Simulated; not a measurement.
# Alloy of MoSe2 and WSe2 (24 of 36 Mo sites exchanged), 108 atoms

Aim: relax the alloy cell and compare the gap by PBEsol.

Program: an electronic-structure code, PAW, plane waves. These are calculated values, not measurements.

1 further run of the same task is left out (it didn't finish).

## (1) Starting point

108 atoms (24 W, 12 Mo, 72 Se); a = 19.616 Å, b = 19.616 Å, c = 18.000 Å, α = 90.00°, β = 90.00°, γ = 120.00°. All atoms were shaken off their sites by about 0.02 Å along each axis.

Steps to follow: (2) PBEsol cell relaxation at the Γ point alone, on 1 × NVIDIA GB300 Max-Q with 8 threads of Arm Neoverse-V2.

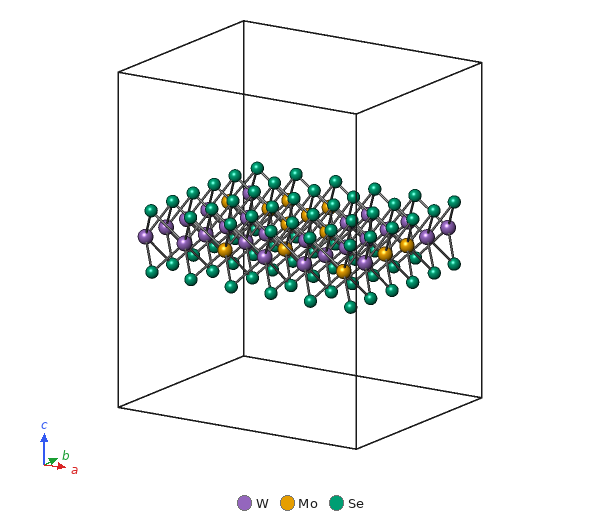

Start, viewed slightly off an axis; tungsten purple, molybdenum amber, selenium teal. Atoms on faces are repeated.

## (2) Relaxing cell and atoms with PBEsol

in.yaml reads:

```yaml
crystal:
  lattice:
    - [19.616177, 0.000000, 0.000000]
    - [-9.808089, 16.988108, 0.000000]
    - [0.000000, 0.000000, 18.000000]
  atoms:
    - { symbol: W, position: [0.056156, 0.111546, 0.499252] }
    - { symbol: W, position: [0.054809, 0.277920, 0.501341] }
    - { symbol: W, position: [0.054930, 0.443820, 0.499978] }
    - { symbol: W, position: [0.056077, 0.610507, 0.502213] }
    - { symbol: W, position: [0.056373, 0.945895, 0.500485] }
    - { symbol: W, position: [0.219891, 0.110961, 0.499636] }
    - { symbol: W, position: [0.222315, 0.276630, 0.500261] }
    - { symbol: W, position: [0.222378, 0.443592, 0.499416] }
    - { symbol: W, position: [0.222256, 0.611957, 0.499115] }
    - { symbol: W, position: [0.388495, 0.279616, 0.498483] }
    - { symbol: W, position: [0.387982, 0.443988, 0.498501] }
    - { symbol: W, position: [0.556376, 0.111724, 0.500663] }
    - { symbol: W, position: [0.555300, 0.442689, 0.500096] }
    - { symbol: W, position: [0.554719, 0.775689, 0.500582] }
    - { symbol: W, position: [0.554758, 0.944107, 0.499268] }
    - { symbol: W, position: [0.722849, 0.110909, 0.500597] }
    - { symbol: W, position: [0.723311, 0.279448, 0.501638] }
    - { symbol: W, position: [0.723306, 0.446379, 0.499288] }
    - { symbol: W, position: [0.723723, 0.612668, 0.499628] }
    - { symbol: W, position: [0.721907, 0.776854, 0.501301] }
    - { symbol: W, position: [0.722390, 0.942606, 0.499606] }
    - { symbol: W, position: [0.889217, 0.279170, 0.499108] }
    - { symbol: W, position: [0.887612, 0.776736, 0.499623] }
    - { symbol: W, position: [0.888228, 0.943767, 0.502223] }
    - { symbol: Mo, position: [0.054604, 0.778538, 0.500815] }
    - { symbol: Mo, position: [0.223643, 0.778656, 0.501246] }
    - { symbol: Mo, position: [0.220766, 0.942459, 0.500151] }
    - { symbol: Mo, position: [0.389415, 0.112853, 0.500346] }
    - { symbol: Mo, position: [0.390966, 0.611365, 0.501404] }
    - { symbol: Mo, position: [0.389499, 0.777408, 0.501850] }
    - { symbol: Mo, position: [0.388567, 0.945115, 0.500316] }
    - { symbol: Mo, position: [0.554782, 0.278263, 0.498521] }
    - { symbol: Mo, position: [0.555330, 0.610172, 0.498360] }
    - { symbol: Mo, position: [0.888572, 0.109962, 0.499536] }
    - { symbol: Mo, position: [0.887717, 0.442571, 0.500150] }
    - { symbol: Mo, position: [0.890686, 0.610609, 0.500149] }
    - { symbol: Se, position: [0.109724, 0.054053, 0.592110] }
    - { symbol: Se, position: [0.111954, 0.221685, 0.594197] }
    - { symbol: Se, position: [0.110449, 0.387946, 0.593612] }
    - { symbol: Se, position: [0.111076, 0.554394, 0.593849] }
    - { symbol: Se, position: [0.110799, 0.721389, 0.594147] }
    - { symbol: Se, position: [0.114434, 0.891664, 0.590906] }
    - { symbol: Se, position: [0.275377, 0.054305, 0.592294] }
    - { symbol: Se, position: [0.276502, 0.220818, 0.592495] }
    - { symbol: Se, position: [0.276437, 0.389599, 0.590401] }
    - { symbol: Se, position: [0.278214, 0.556385, 0.592566] }
    - { symbol: Se, position: [0.276031, 0.720973, 0.593177] }
    - { symbol: Se, position: [0.278464, 0.889602, 0.593430] }
    - { symbol: Se, position: [0.443069, 0.054345, 0.593377] }
    - { symbol: Se, position: [0.443980, 0.221956, 0.591297] }
    - { symbol: Se, position: [0.442933, 0.387844, 0.593768] }
    - { symbol: Se, position: [0.444483, 0.556995, 0.592880] }
    - { symbol: Se, position: [0.443255, 0.720909, 0.591304] }
    - { symbol: Se, position: [0.444351, 0.889805, 0.592397] }
    - { symbol: Se, position: [0.612366, 0.056070, 0.592989] }
    - { symbol: Se, position: [0.613343, 0.224632, 0.592667] }
    - { symbol: Se, position: [0.613251, 0.390032, 0.591706] }
    - { symbol: Se, position: [0.612180, 0.555290, 0.594969] }
    - { symbol: Se, position: [0.608752, 0.719975, 0.592557] }
    - { symbol: Se, position: [0.609953, 0.887605, 0.591069] }
    - { symbol: Se, position: [0.776445, 0.053908, 0.593925] }
    - { symbol: Se, position: [0.776999, 0.222129, 0.590868] }
    - { symbol: Se, position: [0.778135, 0.387350, 0.594491] }
    - { symbol: Se, position: [0.777793, 0.555464, 0.591825] }
    - { symbol: Se, position: [0.779703, 0.722496, 0.592181] }
    - { symbol: Se, position: [0.778047, 0.888355, 0.592600] }
    - { symbol: Se, position: [0.944713, 0.056411, 0.592749] }
    - { symbol: Se, position: [0.942311, 0.221956, 0.592189] }
    - { symbol: Se, position: [0.945655, 0.389362, 0.593806] }
    - { symbol: Se, position: [0.944369, 0.556087, 0.593892] }
    - { symbol: Se, position: [0.945513, 0.723173, 0.593582] }
    - { symbol: Se, position: [0.944231, 0.886654, 0.594363] }
    - { symbol: Se, position: [0.111243, 0.058164, 0.408477] }
    - { symbol: Se, position: [0.111157, 0.223018, 0.406836] }
    - { symbol: Se, position: [0.111361, 0.388677, 0.408492] }
    - { symbol: Se, position: [0.112182, 0.554329, 0.408586] }
    - { symbol: Se, position: [0.110830, 0.721182, 0.407060] }
    - { symbol: Se, position: [0.108720, 0.887822, 0.407568] }
    - { symbol: Se, position: [0.276780, 0.054594, 0.407553] }
    - { symbol: Se, position: [0.279092, 0.223988, 0.406430] }
    - { symbol: Se, position: [0.277172, 0.389183, 0.404599] }
    - { symbol: Se, position: [0.278227, 0.553748, 0.405919] }
    - { symbol: Se, position: [0.278994, 0.722411, 0.406386] }
    - { symbol: Se, position: [0.277932, 0.889999, 0.406955] }
    - { symbol: Se, position: [0.445108, 0.056357, 0.406558] }
    - { symbol: Se, position: [0.445438, 0.224528, 0.407596] }
    - { symbol: Se, position: [0.443794, 0.387419, 0.406025] }
    - { symbol: Se, position: [0.442780, 0.553221, 0.406567] }
    - { symbol: Se, position: [0.441789, 0.720224, 0.408014] }
    - { symbol: Se, position: [0.444228, 0.889269, 0.406387] }
    - { symbol: Se, position: [0.611605, 0.056335, 0.407985] }
    - { symbol: Se, position: [0.609100, 0.221243, 0.405660] }
    - { symbol: Se, position: [0.613458, 0.391781, 0.407509] }
    - { symbol: Se, position: [0.610219, 0.555769, 0.407337] }
    - { symbol: Se, position: [0.612779, 0.724488, 0.407425] }
    - { symbol: Se, position: [0.611211, 0.887738, 0.406941] }
    - { symbol: Se, position: [0.777581, 0.056165, 0.405148] }
    - { symbol: Se, position: [0.777190, 0.223653, 0.407136] }
    - { symbol: Se, position: [0.778490, 0.389689, 0.406615] }
    - { symbol: Se, position: [0.778575, 0.555001, 0.405414] }
    - { symbol: Se, position: [0.777195, 0.720573, 0.406076] }
    - { symbol: Se, position: [0.779222, 0.891161, 0.406013] }
    - { symbol: Se, position: [0.946461, 0.056755, 0.408274] }
    - { symbol: Se, position: [0.942972, 0.222759, 0.408379] }
    - { symbol: Se, position: [0.944607, 0.389670, 0.407071] }
    - { symbol: Se, position: [0.944103, 0.555163, 0.405747] }
    - { symbol: Se, position: [0.946004, 0.724130, 0.407678] }
    - { symbol: Se, position: [0.942892, 0.888719, 0.408745] }
kpoints:
  mp_grid: { grid: [1, 1, 1] }
hamiltonian:
  xc: pbesol
scf:
  occupations: { method: fermi_dirac, width: 0.01 }
relax:
  f_tol: 0.03
  max_steps: 80
  escape_saddle: false
  adjacent_minimum: "off"
  cell: { fix: [c, alpha, beta] }
output:
  forces: true
  eigenvalues: true
  populations: true
```

Command:

```console
dft run in.yaml --threads 8 --pin off --max-ram 118750MiB --runs-dir r --events-out ev --progress --plain --backend cuda --devices 0,
```

Only the run's report was kept, not its log:

| item | value |
| --- | --- |
| plane waves | 117297 |
| k points | 1 |
| bands | 994 |
| electrons | 1656 |
| SCF iterations of the last step | 8 |
| free energy (eV) | -695537.3581 |
| E at zero smearing (eV) | -695537.3581 |
| Fermi energy (eV) | 1.970 |
| largest force (eV/Å) | 0.030 on atom 23 |
| pressure (GPa) | 0.00 |

It took 26 s on 1 × NVIDIA GB300 Max-Q with 8 threads of Arm Neoverse-V2, shared host; peak host memory 3.2 GiB.

Recorded steps of the relaxation (solves on a freshly chosen basis count as rows, and their energies jump a little):

| accepted step | energy change (eV) | largest force component (eV/Å) | SCF cycles | pressure (GPa) |
| --- | --- | --- | --- | --- |
| 1 | 0.000 | 1.286 | 14 | -0.02 |
| 2 | -0.928 | 0.023 | 18 | 0.00 |
| 3 | -0.928 | 0.023 | 8 | 0.00 |

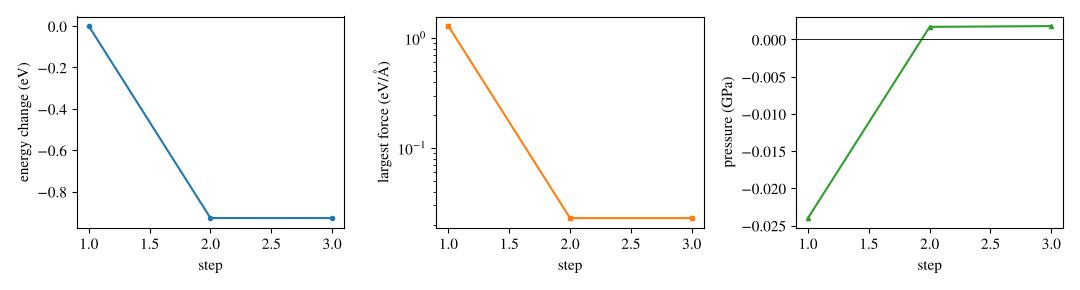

Energy, largest force component and pressure along the relaxation.

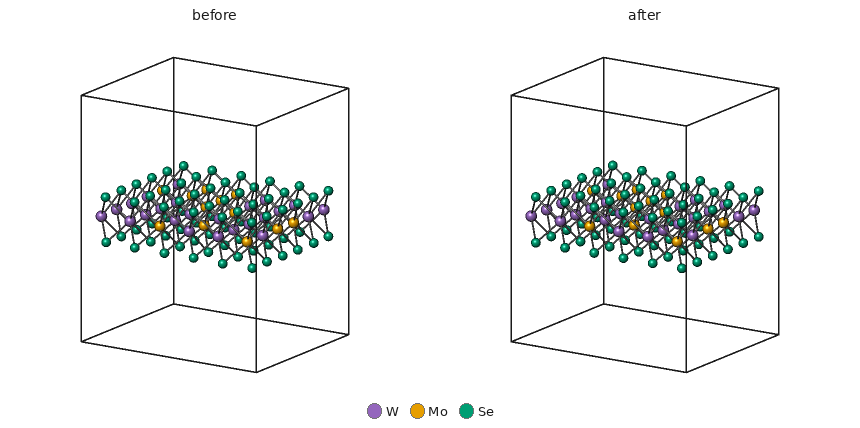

Before and after, at one scale.

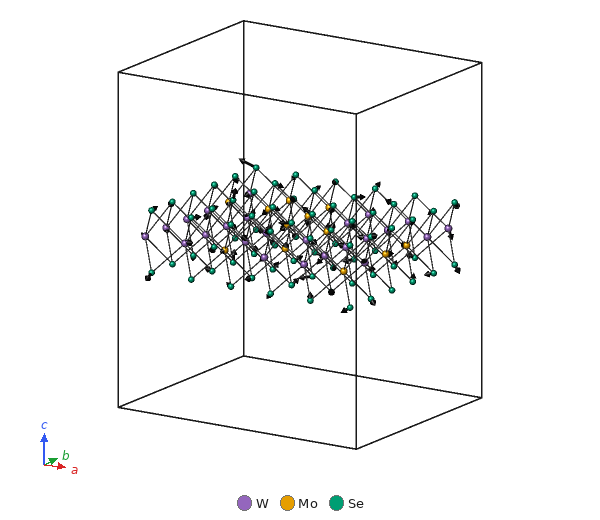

The relaxed cell; black arrows show the larger shifts of the atoms, drawn 15 times longer.

|  | before | after | change |
| --- | --- | --- | --- |
| a (Å) | 19.616 | 19.621 | +0.03 % |
| b (Å) | 19.616 | 19.621 | +0.02 % |
| c (Å) | 18.000 | 18.000 | +0.00 % |
| volume (Å³/atom) | 55.540 | 55.571 | +0.06 % |

Spacing of the frontier levels at the Γ point alone: 1.59 eV (1.174 to 2.761 eV).

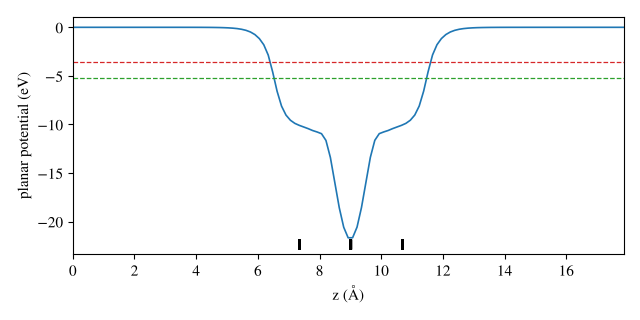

Planar mean of the electrostatic potential energy along c, from the vacuum level; ticks mark the atoms, dashed lines the top filled and lowest empty levels.

The top filled level lies 5.21 eV and the lowest empty level 3.62 eV below the vacuum level.

## (3) What came out

| level | time | top filled to lowest empty (eV) | top filled below vacuum (eV) |
| --- | --- | --- | --- |
| PBEsol, relaxation | 26 s (GPU) | 1.59 | 5.21 |

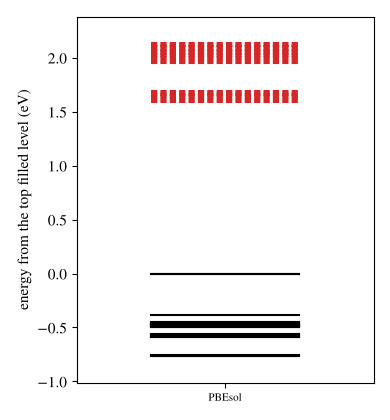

Levels near the gap by PBEsol: filled black, empty red and dashed.

| quantity | value |
| --- | --- |
| relaxation | 3 recorded steps, 0.93 eV gained |
| largest shift | 0.07 Å (Se42) |
| relaxed cell | a = 19.621 Å, b = 19.621 Å, c = 18.000 Å, α = 90.00°, β = 90.00°, γ = 119.99° |

The relaxation lowers the energy by 0.93 eV; the largest shift is 0.07 Å (Se42), while the volume changes by +0.1 %. Spin–orbit coupling is left out, which matters for the band edges of the heavier elements here. With one k point the spacing samples only the states that fold onto it, so it can exceed the gap over the zone.
